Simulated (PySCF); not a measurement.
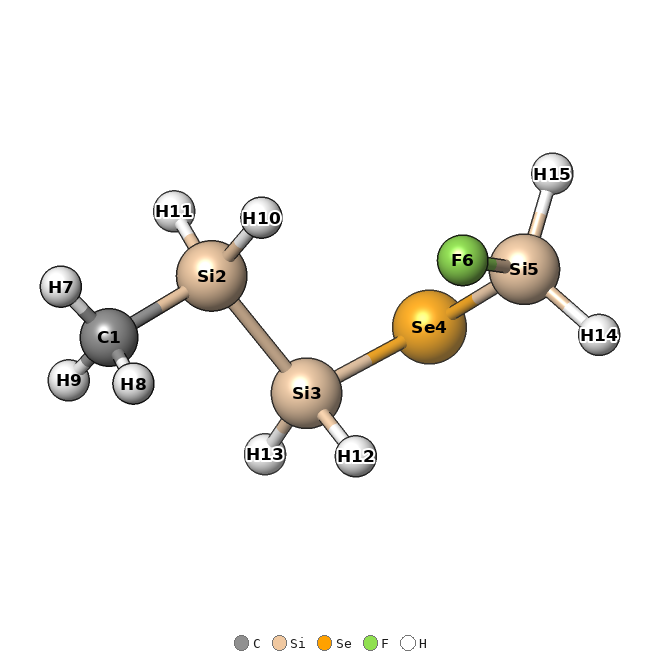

The computed structure is the end point of a GFN2-xTB optimisation. No frequency run is at hand to confirm it as a minimum. Properties computed with B3LYP/pcJ-1 (pcSseg-1 on Se) indirect spin-spin coupling, non-relativistic, gas phase (PySCF 2.14.0). Isotopes: 13C, 19F, 1H, 29Si.

Give the spin–spin coupling constants of these pairs, with the number of bonds between them: C1/Si2, Si3/H13, C1/Si3, Si2/H9, Si2/H8, Si3/H11, F6/H14, Si3/F6, Si3/H9, Si5/H12, Si5/H13.

```tsv
pair	bonds apart	J (Hz)
C1, Si2	1	−41.2
Si3, H13	1	−220.2
C1, Si3	2	−7.2
Si2, H9	2	4.8
Si2, H8	2	4.7
Si3, H11	2	−13.0
F6, H14	2	53.7
Si3, F6	3	−12.8
Si3, H9	3	−0.8
Si5, H12	3	−2.8
Si5, H13	3	−8.1
```

Density functionals are unreliable for couplings to fluorine, so those rows may be far off.

The geometry is semi-empirical. Around Se, Si such bond lengths and angles can be off by a tenth of an ångström or more and by several degrees, and values that hang on the shape move with them.

Time and hardware: the PySCF run behind this (15 atoms in its input) took 4.6 min (wall time) on one thread of Arm Neoverse N1, with a peak memory of 1.2 GiB. The host was shared, so the time is rough.
